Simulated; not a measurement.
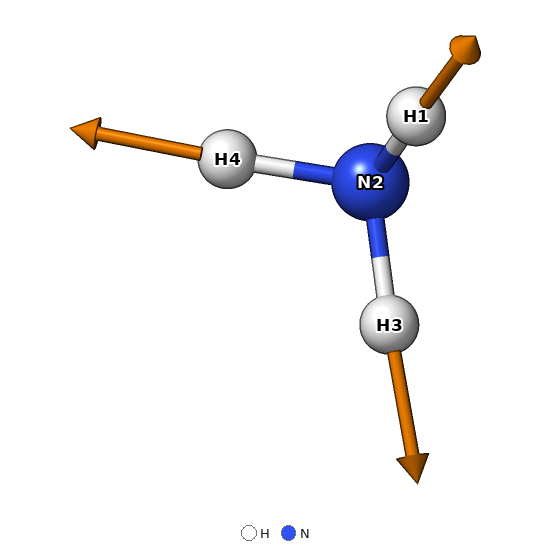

The arrows show one normal mode. Harmonic vibrations computed with RKS PBE0-D4/def2-TZVP at a stationary point of the same level.

What kind of motion is it?

Mostly in-phase stretching of 3 N–H bonds.

Estimate its harmonic wavenumber.

3502 cm⁻¹; it is mode 4 of 6 counted from the lowest.

Run time: the PBE0-D4/def2-TZVP vibrational analysis behind this (4 atoms in its input) took 1.9 s (wall time) on 8 threads of Arm Neoverse V1. The host was shared, and the program was a development build.
